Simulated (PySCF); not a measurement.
# Excited-state calculation of C5H7ClO2

The run: excited-state calculation of C5H7ClO2. Method and program: TDDFT PBE0/def2-SVPD, vertical, gas phase, core orbitals frozen in the response (PySCF 2.14.0).

The geometry comes from this level: GFN2-xTB.

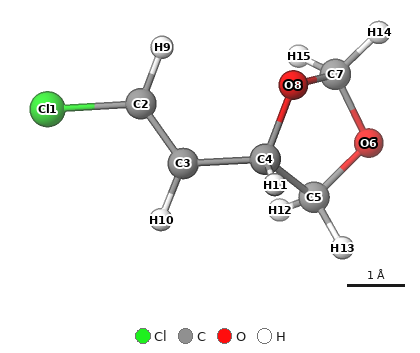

The structure as given in the input (ball-and-stick view, seen on its broad side; atoms are numbered from 1 in the order of the input). Bond lengths as drawn: C–C 1.32 to 1.56 Å, C–Cl 1.72 Å, C–H 1.08 to 1.11 Å and C–O 1.39 to 1.42 Å.

Input:
```
{"job": {"kind": "uv", "xc": "PBE0", "basis": "def2-SVPD", "nstates": 6, "ntriplets": 2}, "charge": 0, "multiplicity": 1}
Cl     3.562327    -0.770598     0.926583
C      2.065761    -0.007308     0.580667
C      1.333111    -0.312788    -0.475228
C      0.015314     0.343324    -0.779818
C     -1.146010    -0.693571    -0.786996
O     -2.119849    -0.123612     0.056153
C     -1.407169     0.686149     0.940382
O     -0.386845     1.290170     0.193677
H      1.777709     0.749708     1.293463
H      1.644736    -1.064465    -1.185231
H      0.088398     0.872070    -1.738202
H     -0.797596    -1.654196    -0.383668
H     -1.590530    -0.844131    -1.770146
H     -2.067523     1.456461     1.343347
H     -0.976248     0.080777     1.763102
```

The first line tells a small driver script what to run in PySCF; the rest is the geometry in Å.

Machine: 1 CPU thread, shared host.

Run as:
```bash
OMP_NUM_THREADS=1 python <driver script> task.json out
```

What the program printed:
```
coarse grid: 13568 points
cycle   1  E = -804.2371960549  dE =  1.255e+00  |g| = 6.839e-01  |ddm| = 6.437e+00
cycle   2  E = -804.1482526146  dE =  8.894e-02  |g| = 9.821e-01  |ddm| = 2.313e+00
cycle   3  E = -804.3260216707  dE = -1.778e-01  |g| = 7.137e-02  |ddm| = 1.312e+00
cycle   4  E = -804.3269073907  dE = -8.857e-04  |g| = 2.647e-02  |ddm| = 1.594e-01
cycle   5  E = -804.3270446049  dE = -1.372e-04  |g| = 1.185e-02  |ddm| = 6.051e-02
cycle   6  E = -804.3270780207  dE = -3.342e-05  |g| = 3.357e-03  |ddm| = 2.801e-02
cycle   7  E = -804.3270808868  dE = -2.866e-06  |g| = 7.548e-04  |ddm| = 9.802e-03
final grid: 127808 points
cycle   8  E = -804.4348621339  dE = -3.063e-05  |g| = 1.231e-02  |ddm| = 1.259e-01
cycle   9  E = -804.4348311556  dE =  3.098e-05  |g| = 1.786e-02  |ddm| = 4.240e-02
cycle  10  E = -804.4348916617  dE = -6.051e-05  |g| = 1.036e-03  |ddm| = 2.472e-02
cycle  11  E = -804.4348919173  dE = -2.555e-07  |g| = 2.423e-04  |ddm| = 2.510e-03
cycle  12  E = -804.4348919278  dE = -1.052e-08  |g| = 1.136e-04  |ddm| = 6.760e-04
cycle  13  E = -804.4348919307  dE = -2.960e-09  |g| = 3.853e-05  |ddm| = 2.764e-04
cycle  14  E = -804.4348919311  dE = -3.706e-10  |g| = 6.338e-06  |ddm| = 9.285e-05
```

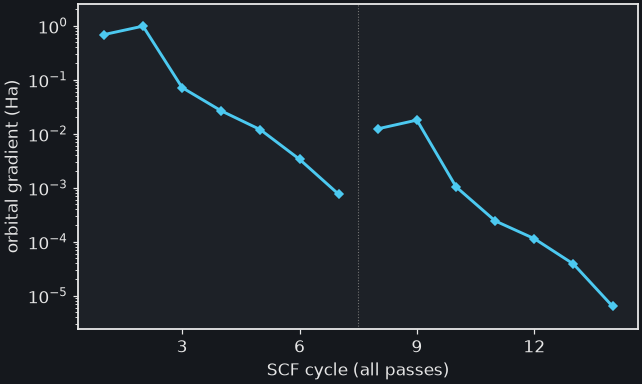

Convergence of the self-consistent field: orbital gradient against the SCF cycle. The dotted line marks the change from a coarse to the final integration grid. The first 7 cycles use a coarse grid, the final grid takes over at cycle 8, and the field converges after 14 cycles in all.

```
converged SCF energy = -804.4348919311

Static polarisability (au): isotropic 79.847, principal 62.269 75.185 102.087

Singlet excitations
state   eV       nm        f      main configurations
  1   6.3765    194.4   0.12403   H->L 0.55, H-1->L 0.29, H-2->L 0.12
  2   6.6095    187.6   0.01657   H->L+1 0.63, H->L+2 0.16, H-1->L 0.11
  3   6.7003    185.0   0.19443   H-1->L 0.37, H->L 0.37, H->L+1 0.10
  4   6.8323    181.5   0.00149   H-2->L 0.73, H-1->L 0.22
  5   7.1025    174.6   0.00646   H->L+2 0.66, H->L+1 0.19
  6   7.2370    171.3   0.00348   H-3->L 0.92

Triplet excitations (Tamm-Dancoff, eV): 4.1442 6.1892
```

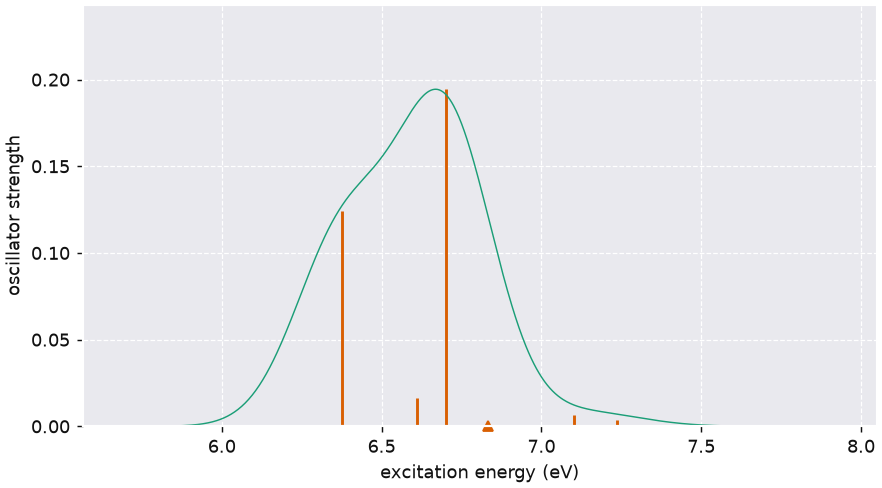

Computed excitations as sticks (degenerate states added up, dark ones marked on the axis), with a Gaussian envelope of 0.35 eV full width at half maximum, scaled to the tallest. Of the 6 states the lowest lies at 6.38 eV (f = 0.124); the strongest line is at 6.70 eV, or 185 nm (f = 0.194).

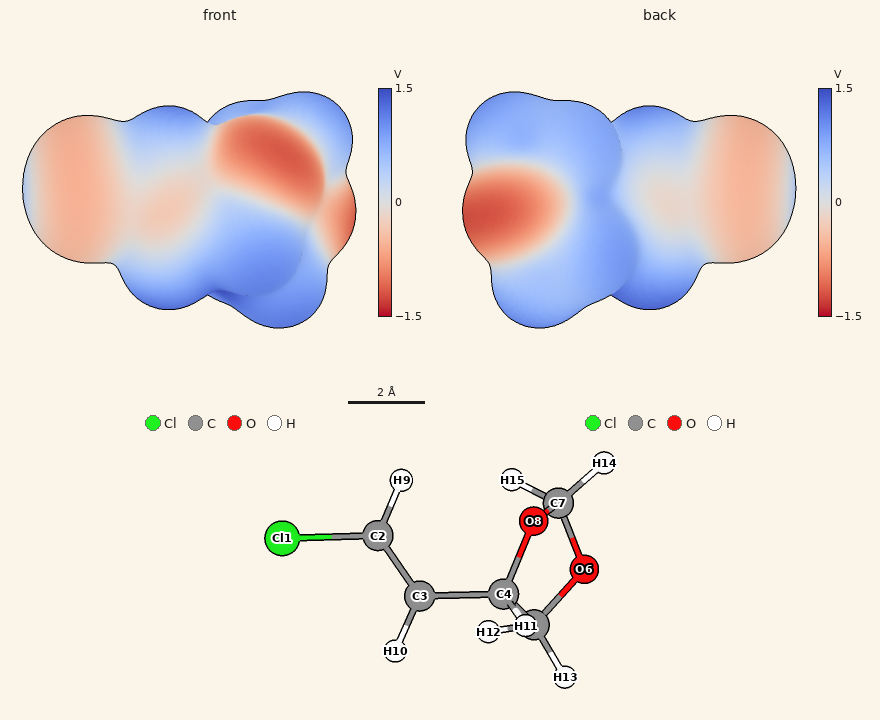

The electrostatic potential painted on the density surface at 0.002 e/bohr³, seen at a tilt and from behind; the colour scale runs from red (negative) to blue (positive). The bare structure is drawn below in the same view. Its dipole moment is 1.16 D.

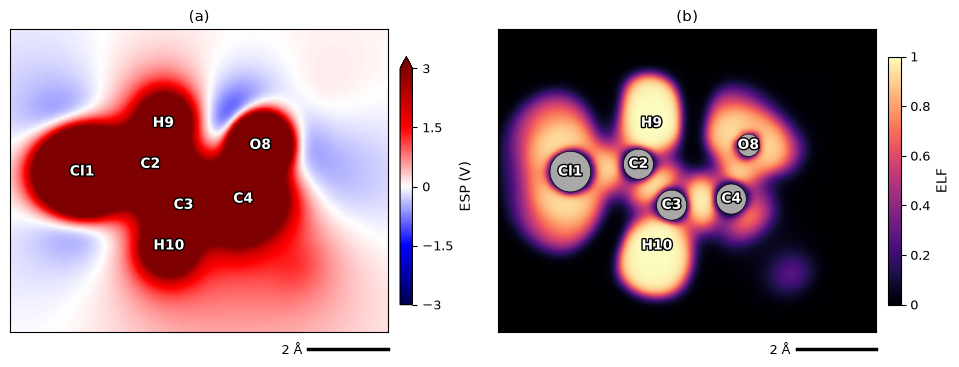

(a) molecular electrostatic potential; (b) electron localisation function on the plane of atoms C3, C2 and H9. Grey discs, where drawn, cover atomic cores. Atoms in the plane: Cl, C, O and H. C–C (1.32 Å): the ELF peaks at about 0.90 between the atoms; a double or triple bond. C–O (1.42 Å): the ELF peaks at about 0.90 between the atoms, which marks a polar covalent bond. C–Cl (1.72 Å): the ELF peaks at about 0.90 between the atoms (a covalent bond). C–C (1.50 Å): the ELF peaks at about 0.95 between the atoms (a covalent bond).

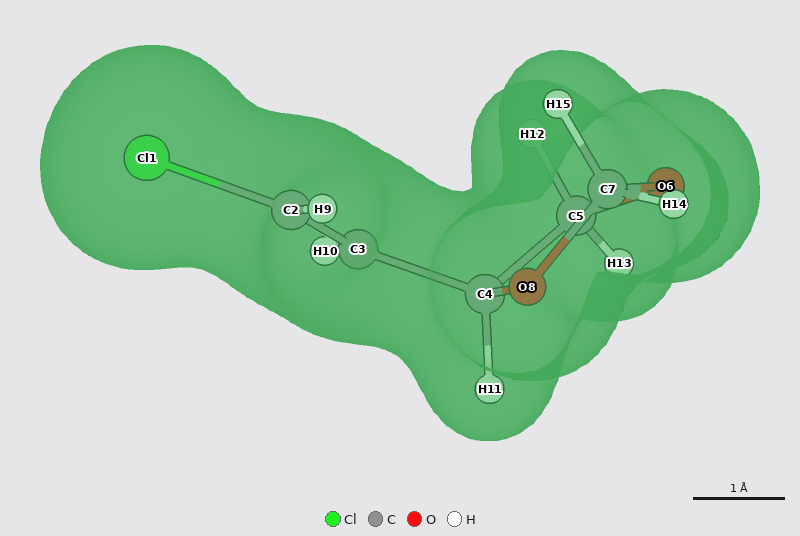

Isosurface of the electron density at 0.2 e/Å³ (green), seen from the side. At this value the surface is in one piece. On the grid the lowest density along these lines, outside the cores, is 2.3 e/Å³ (C–C, 1.32 Å), 1.9 e/Å³ (C–O, 1.39 Å), 1.4 e/Å³ (C–Cl, 1.72 Å) and 1.9 e/Å³ (C–H, 1.08 Å).

Results in brief:

```json
{"quantity": "outcome", "value": "converged"}
{"quantity": "total energy", "value": "−804.434892 hartree"}
{"quantity": "HOMO", "value": "−7.40 eV"}
{"quantity": "LUMO", "value": "−0.30 eV"}
{"quantity": "dipole moment", "value": "1.16 D"}
{"quantity": "mean polarisability", "value": "79.85 a.u."}
{"quantity": "lowest singlet excitation", "value": "6.38 eV"}
{"quantity": "wall time", "value": "38 s"}
{"quantity": "peak memory", "value": "0.9 GiB"}
```

Hardware used: one thread of Arm Neoverse V2. The machine was shared with other jobs.
